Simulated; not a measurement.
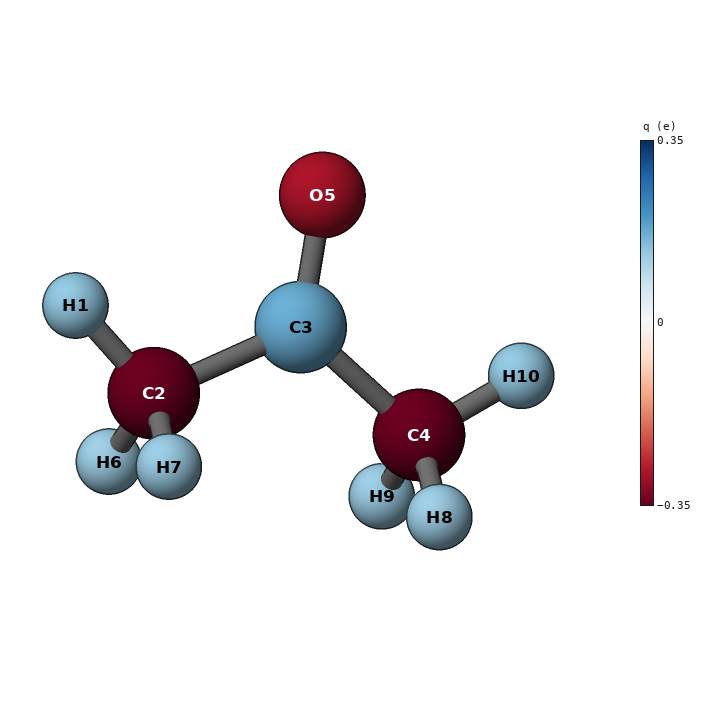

Atoms are coloured by their Mulliken charges. Computed geometry: PBE0-D4/def2-TZVP optimisation. Level of theory: RKS PBE0-D4/def2-TZVP.

Q: Which atom carries the highest charge (most positive or least negative)?

A: C3 (0.18 e).

Q: And the lowest?

A: C2, C4 (−0.35 e).

Give the Mulliken charges atom by atom.

| atom | value (e) |
| --- | --- |
| H1 | 0.14 |
| C2 | −0.35 |
| C3 | 0.18 |
| C4 | −0.35 |
| O5 | −0.29 |
| H6 | 0.13 |
| H7 | 0.13 |
| H8 | 0.13 |
| H9 | 0.13 |
| H10 | 0.14 |

Mulliken values depend strongly on the basis set and can even reverse the polarity of a bond.

Run time: the PBE0-D4/def2-TZVP run behind this (10 atoms in its input) took 26 s of wall time on 4 threads (processor not recorded). The program was a development build.
